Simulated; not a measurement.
## Electronic structure of C₂H₄GeN (doublet) in real space

```xyz
8

C    -0.7123    0.9248   -0.3775
Ge   -0.1068   -0.4525    0.8631
C     1.6457   -1.0294    0.3225
N     2.7306   -1.3261    0.0625
H    -1.7033    1.2726   -0.0882
H    -0.0167    1.7629   -0.3687
H    -0.7548    0.5035   -1.3840
H    -0.9902   -1.7131    0.9147
```

Geometry: PBE0-D4/def2-TZVP.

Method: UKS PBE0-D4/def2-TZVPP.

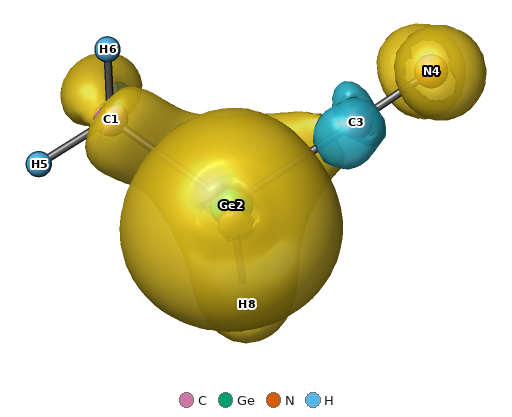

Figure 1. Isosurfaces of the spin density (α minus β) at +0.015 (yellow) and −0.015 e/Å³ (cyan), seen across its widest extent.

Where is the unpaired spin?

Answer. The unpaired spin (1 electron) lies mostly on Ge2 (about 0.8) and N4 (about 0.1), in electrons by Hirshfeld's partition.

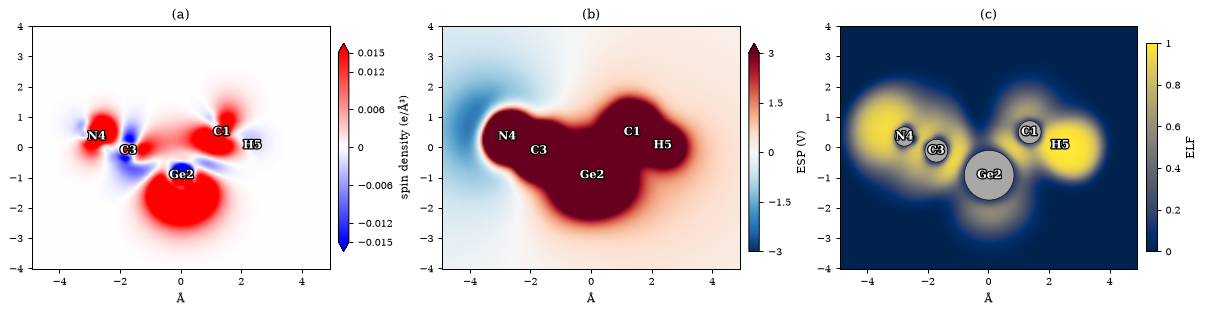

Figure 2. (a) spin density; (b) molecular electrostatic potential; (c) electron localisation function on the plane of atoms C1, Ge2 and C3. Grey discs cover the atomic cores in the ELF map.

Interpret the plot.

Answer.
- Atoms in the plane: C, Ge, N and H.
- C–N (1.15 Å): the ELF peaks at about 0.85 between the atoms; a multiple bond.
- C–Ge (1.92 Å): the ELF peaks at about 0.95 in the valence shell of C, 0.7 Å from its nucleus, and is about 0.60 at the midpoint.
- C–H (1.09 Å): the ELF climbs to about 1 towards the hydrogen, as it does in any bond to H: an ordinary covalent bond to hydrogen.
- The ELF also peaks beside N4, away from the bonds: non-bonding electrons, paired or unpaired.
- In this plane, outside the dense part of the molecule, the potential is most negative (−2.2 V) near N4.

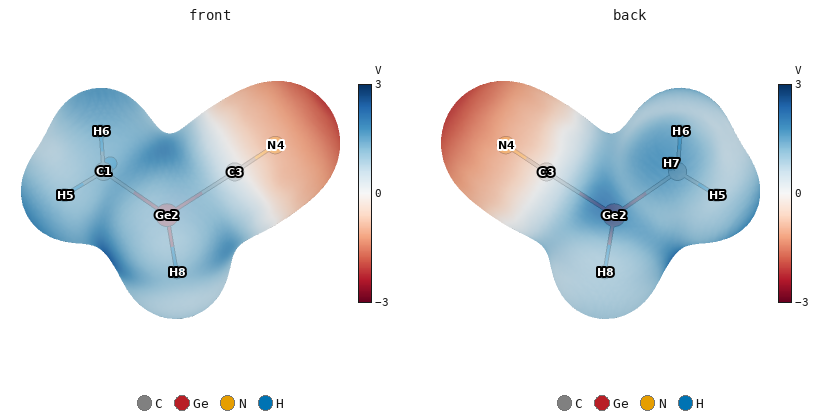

Figure 3. The molecular electrostatic potential painted on the density surface at 0.004 e/bohr³, seen from the front and from behind; red is negative and blue positive.

Describe the electrostatic potential map.

Answer. The most negative region (about −2.0 V, or −46 kcal/mol for a unit charge) lies over N4, the most positive (about +2.3 V, or +53 kcal/mol for a unit charge) over Ge2. N4 is a likely acceptor of a hydrogen bond.

Cost: the PBE0-D4/def2-TZVPP single point behind this (8 atoms in its input) took 3.5 s (wall time) on 4 threads of AMD EPYC 7B13. The command was `dft run in.yaml --threads 4 --pin off --events-out ev --progress --plain --max-ram 10444MiB`. The host was shared, so the time is rough. The program was a development build.
